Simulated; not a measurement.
**CH3F3Ge: molecular dynamics**

The plan is to follow the molecule's vibrations and see whether its bonds hold. The start is relaxed first. Runs: 150 steps of 0.5 fs under a Langevin thermostat, set from 1000 K to 250 K by a schedule; 150 steps of 0.5 fs under a Langevin thermostat at 1000 K. SMILES of the start: [CH3][Ge]([F])([F])[F].

All numbers below are computed with an electronic-structure code (RHF/def2-SVP).

### Step 1. Starting point

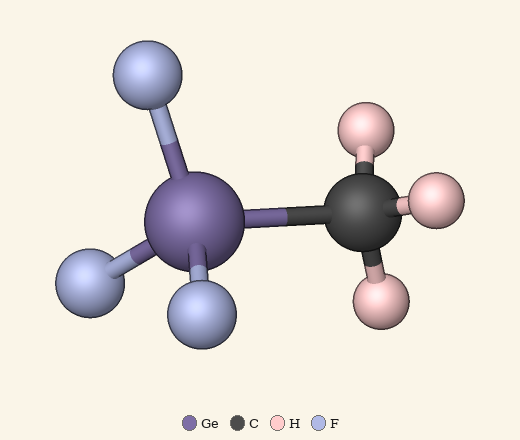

The starting structure, seen from a chosen angle (germanium purple, carbon dark grey, hydrogen pink, fluorine light blue).

Structure file:

```xyz
8

Ge    0.0000    0.0000    0.0000
C     0.0000    0.0000    1.9600
H    -0.9996   -0.3092    2.3305
H     0.7676   -0.7111    2.3305
H     0.2320    1.0203    2.3305
F     1.5842    0.0000   -0.5594
F    -0.7913    1.3709   -0.5594
F    -0.7913   -1.3709   -0.5594
```

### Step 2. Relaxing the start

input.yaml

```yaml
crystal:
  periodic: [false, false, false]
  atoms:
    - { symbol: Ge, position_ang: [0.0, 0.0, 0.0] }
    - { symbol: C, position_ang: [0.0, 0.0, 1.96] }
    - { symbol: H, position_ang: [-0.9996, -0.3092, 2.3305] }
    - { symbol: H, position_ang: [0.7676, -0.7111, 2.3305] }
    - { symbol: H, position_ang: [0.232, 1.0203, 2.3305] }
    - { symbol: F, position_ang: [1.5842, 0.0, -0.5594] }
    - { symbol: F, position_ang: [-0.7913, 1.3709, -0.5594] }
    - { symbol: F, position_ang: [-0.7913, -1.3709, -0.5594] }
basis:
  gaussian: { orbitals: def2-SVP }
hamiltonian:
  xc: hf
relax:
  f_tol: 0.02
  max_steps: 40
```

The run is started by

```sh
> dft run input.yaml --threads 1 --pin off --max-ram 2048MiB --backend cpu --events-out ev --progress --plain --runs-dir out
```

Output, cut to the lines that bear on the results:

```text
Warning: RAYON_NUM_THREADS=1 ignored (pool sized by the plan → 1); use --threads N
[...]
Functional definition: HF
[...]
1077 factors; integrals over basis functions are off by at most 4.8e-4 eV
[...]
mean field -65658.03331079 eV, -2412.8882195583 hartree, gradient 2.8e-5 eV, S^2 0.000000; 0 other end points of the search recorded, 0 dependent functions left out
[...]
reference -65658.03331079 eV, -2412.8882195583 hartree; 34, 34 occupied and 69, 69 virtual orbitals, 1077 factors
relax step   1: F+E_penalty+E_count = -65658.03331079 eV  Δ(F+E_penalty+E_count) = +0.000e0 eV  max|allowed force component| = 2.814e0 eV/Å  Δτ_max = 0.0000 Å  (33 SCF iters, accepted)
[...]
relax step   4: F+E_penalty+E_count = -65658.17914919 eV  Δ(F+E_penalty+E_count) = -2.527e-4 eV  max|allowed force component| = 9.119e-3 eV/Å  Δτ_max = 0.0080 Å  (34 SCF iters, accepted)
[...]
relax step   7: F+E_penalty+E_count = -65658.18020768 eV  Δ(F+E_penalty+E_count) = -8.187e-4 eV  max|allowed force component| = 2.947e-2 eV/Å  Δτ_max = 0.0563 Å  (33 SCF iters, accepted)
[...]
relax step  10: F+E_penalty+E_count = -65658.18085390 eV  Δ(F+E_penalty+E_count) = -2.573e-4 eV  max|allowed force component| = 5.524e-2 eV/Å  Δτ_max = 0.0487 Å  (33 SCF iters, accepted)
[...]
relax step  11: F+E_penalty+E_count = -65658.18098093 eV  Δ(F+E_penalty+E_count) = -1.270e-4 eV  max|allowed force component| = 3.016e-2 eV/Å  Δτ_max = 0.0054 Å  (34 SCF iters, accepted)
[...]
relax step  12: F+E_penalty+E_count = -65658.18107707 eV  Δ(F+E_penalty+E_count) = -9.614e-5 eV  max|allowed force component| = 5.199e-3 eV/Å  Δτ_max = 0.0166 Å  (34 SCF iters, accepted)
1077 factors; integrals over basis functions are off by at most 5.3e-4 eV
[...]
mean field -65658.18107707 eV, -2412.8936498688 hartree, gradient 4.7e-5 eV, S^2 0.000000; 1 other end points of the search recorded, 0 dependent functions left out
[...]
reference -65658.18107707 eV, -2412.8936498688 hartree; 34, 34 occupied and 69, 69 virtual orbitals, 1077 factors
Total energy: -65658.18107707 eV, -2412.8936498688 hartree
Atom 0 at     0.000323    -0.000015     0.068333 Å, force    -0.000238     0.000170    -0.003741 eV/Å
Atom 1 at     0.000047     0.000013     1.980921 Å, force     0.000217    -0.000089     0.005199 eV/Å
Atom 2 at    -1.019737    -0.110915     2.347988 Å, force     0.004682     0.000959    -0.001598 eV/Å
Atom 3 at     0.605954    -0.827661     2.348102 Å, force    -0.003108     0.003468    -0.001017 eV/Å
Atom 4 at     0.413825     0.938603     2.348119 Å, force    -0.001411    -0.004546    -0.001353 eV/Å
Atom 5 at     1.554853     0.129219    -0.606554 Å, force    -0.002141     0.000083     0.001010 eV/Å
Atom 6 at    -0.888741     1.281571    -0.606805 Å, force     0.000797    -0.001641     0.000660 eV/Å
Atom 7 at    -0.664923    -1.410815    -0.606805 Å, force     0.001202     0.001596     0.000840 eV/Å
Dipole moment:    -0.000072    -0.000018     0.817040 e Å
```

Wall time 34 s (1 thread of Arm Neoverse V1, shared host); peak memory 0.22 GiB.

The steps of the relaxation:

| step | energy from step 1 (eV) | largest force component (eV/Å) |
| --- | --- | --- |
| 1 | 0.0000 | 2.8142 |
| 2 | -0.1389 | 0.7023 |
| 3 | -0.1456 | 0.0293 |
| 4 | -0.1458 | 0.0091 |
| 5 | -0.1461 | 0.0114 |
| 6x | -0.1444 | 0.2357 |
| 7 | -0.1469 | 0.0295 |
| 8x | -0.1468 | 0.1258 |
| 9 | -0.1473 | 0.0259 |
| 10 | -0.1475 | 0.0552 |
| 11 | -0.1477 | 0.0302 |
| 12 | -0.1478 | 0.0052 |

Step 1 is the start. 2 steps were tried and not accepted (marked x).

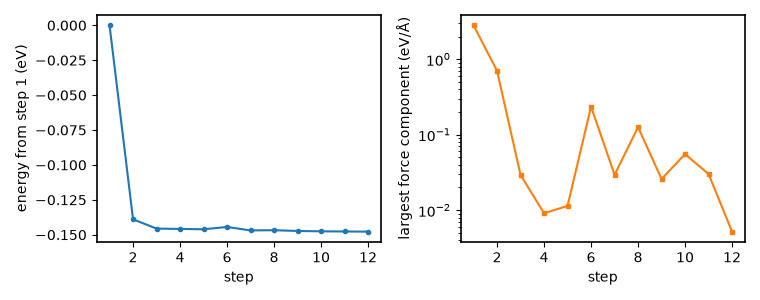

Energy and largest force along the relaxation.

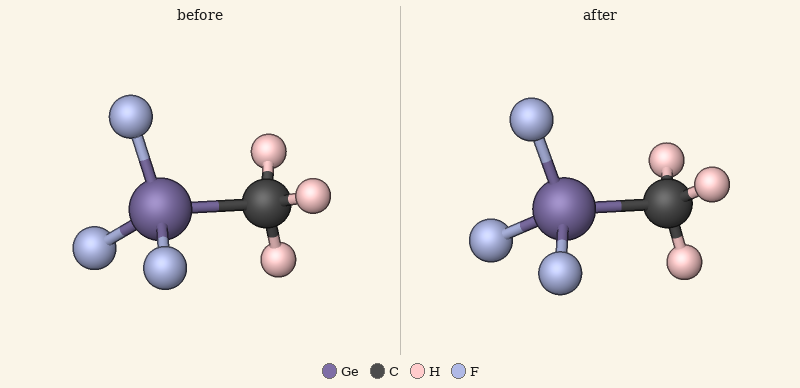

Before and after, at one scale.

After: Bond lengths: Ge1–C2 1.913 Å, C2–H3 1.089 Å, C2–H4 1.089 Å, C2–H5 1.089 Å, Ge1–F6 1.700 Å, Ge1–F7 1.700 Å, Ge1–F8 1.700 Å. Angles: Ge1–C2–H3 109.7°, Ge1–C2–H4 109.7°, Ge1–C2–H5 109.7°, H3–C2–H4 109.2°, H3–C2–H5 109.2°, H4–C2–H5 109.2°, C2–Ge1–F6 113.4°, C2–Ge1–F7 113.4°, C2–Ge1–F8 113.4°, F6–Ge1–F7 105.3°, F6–Ge1–F8 105.3°, F7–Ge1–F8 105.3°.

### Step 3. Run 1

150 steps of 0.5 fs under a Langevin thermostat, set from 1000 K to 250 K by a schedule, from the relaxed start.

input.yaml

```yaml
crystal:
  periodic: [false, false, false]
  atoms:
    - { symbol: Ge, position_ang: [0.000323, -1.5e-05, 0.068333] }
    - { symbol: C, position_ang: [4.7e-05, 1.3e-05, 1.980921] }
    - { symbol: H, position_ang: [-1.019737, -0.110915, 2.347988] }
    - { symbol: H, position_ang: [0.605954, -0.827661, 2.348102] }
    - { symbol: H, position_ang: [0.413825, 0.938603, 2.348119] }
    - { symbol: F, position_ang: [1.554853, 0.129219, -0.606554] }
    - { symbol: F, position_ang: [-0.888741, 1.281571, -0.606805] }
    - { symbol: F, position_ang: [-0.664923, -1.410815, -0.606805] }
basis:
  gaussian: { orbitals: def2-SVP }
hamiltonian:
  xc: hf
md:
  timestep: 0.5
  n_steps: 150
  ensemble: nvt_langevin
  temperature: 1000.0
  initial_velocities: maxwell_boltzmann
  seed: 881864
  friction: 0.005
  temperature_schedule:
    - { n_steps: 37, end_temperature: 1000.0 }
    - { n_steps: 113, end_temperature: 250.0 }
```

The run is started by

```sh
> dft run input.yaml --threads 1 --pin off --max-ram 2048MiB --backend cpu --events-out ev --progress --plain --runs-dir out
```

Output, cut to the lines that bear on the results:

```text
Warning: RAYON_NUM_THREADS=1 ignored (pool sized by the plan → 1); use --threads N
[...]
[... 1 set-up line as earlier in the session ...]
[...]
1080 factors; integrals over basis functions are off by at most 5.3e-4 eV
[...]
mean field -65658.18110731 eV, -2412.8936509799 hartree, gradient 2.8e-5 eV, S^2 0.000000; 0 other end points of the search recorded, 0 dependent functions left out
[...]
reference -65658.18110731 eV, -2412.8936509799 hartree; 34, 34 occupied and 69, 69 virtual orbitals, 1080 factors
md step     0: t =     0.00 fs  T =   875.0 K (target 1000.0 K)  F+E_penalty+E_count = -65658.18110731 eV  E_kin = 0.904820 eV  (33 SCF iters)
[...]
md step    18: t =     9.00 fs  T =   341.4 K (target 1000.0 K)  F+E_penalty+E_count = -65657.80101053 eV  E_kin = 0.353022 eV  (34 SCF iters)
[...]
md step    36: t =    18.00 fs  T =   523.9 K (target 1000.0 K)  F+E_penalty+E_count = -65657.80828121 eV  E_kin = 0.541707 eV  (34 SCF iters)
[...]
md step    54: t =    27.00 fs  T =   445.8 K (target 890.5 K)  F+E_penalty+E_count = -65657.57798972 eV  E_kin = 0.461022 eV  (35 SCF iters)
[...]
md step    72: t =    36.00 fs  T =   545.4 K (target 771.0 K)  F+E_penalty+E_count = -65657.64570072 eV  E_kin = 0.564005 eV  (35 SCF iters)
md step    73: t =    36.50 fs  T =   536.9 K (target 764.4 K)  F+E_penalty+E_count = -65657.60932097 eV  E_kin = 0.555149 eV  (35 SCF iters)
md step    74: t =    37.00 fs  T =   500.8 K (target 757.7 K)  F+E_penalty+E_count = -65657.56575984 eV  E_kin = 0.517904 eV  (35 SCF iters)
```

### Step 4. More of the same log: dynamics from the start

Output, continued, cut to the lines that bear on the results:

```text
md step    75: t =    37.50 fs  T =   448.6 K (target 751.1 K)  F+E_penalty+E_count = -65657.52954180 eV  E_kin = 0.463860 eV  (35 SCF iters)
[...]
md step    94: t =    47.00 fs  T =   550.0 K (target 625.0 K)  F+E_penalty+E_count = -65657.63138329 eV  E_kin = 0.568723 eV  (35 SCF iters)
[...]
md step   113: t =    56.50 fs  T =   595.3 K (target 498.9 K)  F+E_penalty+E_count = -65657.69155068 eV  E_kin = 0.615548 eV  (54 SCF iters)
[...]
md step   132: t =    66.00 fs  T =   819.8 K (target 372.8 K)  F+E_penalty+E_count = -65657.86722635 eV  E_kin = 0.847776 eV  (33 SCF iters)
[...]
md step   149: t =    74.50 fs  T =   783.9 K (target 260.0 K)  F+E_penalty+E_count = -65657.87471026 eV  E_kin = 0.810614 eV  (34 SCF iters)
[...]
md step   150: t =    75.00 fs  T =   823.6 K (target 253.3 K)  F+E_penalty+E_count = -65657.91186833 eV  E_kin = 0.851705 eV  (35 SCF iters)
Total energy: -65657.91186833 eV, -2412.8837566300 hartree
Atom 0 at    -0.035395    -0.034878     0.023038 Å, force     1.173474     0.581124     1.191398 eV/Å
Atom 1 at     0.169250     0.091753     2.021415 Å, force    -1.141775     0.516969    -1.427417 eV/Å
Atom 2 at     0.169245     1.182069     2.211671 Å, force    -0.317177    -0.661268     0.157460 eV/Å
Atom 3 at    -0.648920    -0.452253     2.528137 Å, force     0.109195     0.637305    -0.429938 eV/Å
Atom 4 at     1.064255    -0.312249     2.416419 Å, force     1.250970    -0.491530     0.011846 eV/Å
Atom 5 at     1.330581    -0.115314    -1.000331 Å, force     0.126871    -0.044091     0.569288 eV/Å
Atom 6 at    -0.783978     1.357409    -0.567515 Å, force    -0.381877     0.531295     0.050852 eV/Å
Atom 7 at    -0.956174    -1.292840    -0.565954 Å, force    -0.819680    -1.069805    -0.123490 eV/Å
Dipole moment:     0.109520    -0.027154     0.926252 e Å
```

Run time: 6.2 min. Hardware: 1 thread of Arm Neoverse V1, shared host; peak memory 0.22 GiB.

### Step 5. What the atoms did

One step in 8; energies are changes from step 0:

| time (fs) | T (K) | potential energy change (meV/atom) |
| --- | --- | --- |
| 0.0 | 875 | 0.0 |
| 4.0 | 669 | 31.3 |
| 8.0 | 322 | 53.8 |
| 12.0 | 339 | 53.3 |
| 16.0 | 520 | 43.6 |
| 20.0 | 696 | 27.0 |
| 24.0 | 521 | 54.5 |
| 28.0 | 378 | 83.6 |
| 32.0 | 538 | 60.7 |
| 36.0 | 545 | 66.9 |
| 40.0 | 601 | 61.9 |
| 44.0 | 562 | 63.4 |
| 48.0 | 497 | 75.6 |
| 52.0 | 746 | 48.1 |
| 56.0 | 641 | 55.2 |
| 60.0 | 507 | 69.6 |
| 64.0 | 656 | 56.9 |
| 68.0 | 664 | 55.5 |
| 72.0 | 742 | 42.4 |
| 75.0 | 824 | 33.7 |

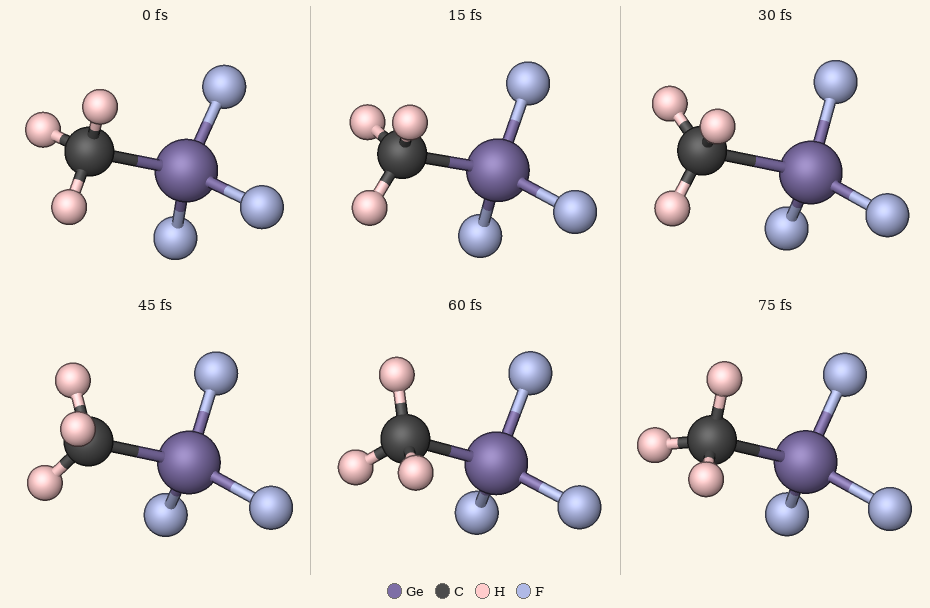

The system at six times, viewed from a chosen angle. Sticks join atoms within a bonding distance in each frame.

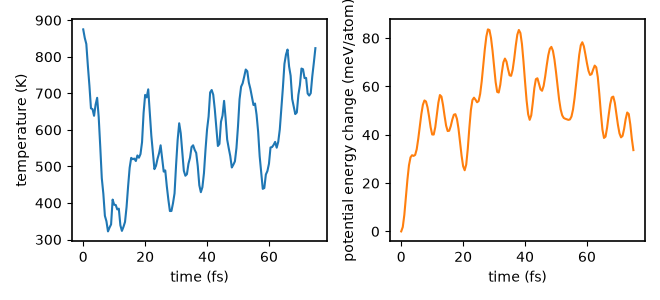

Time series of the run, each on its own scale.

[end of part 1 of 2]
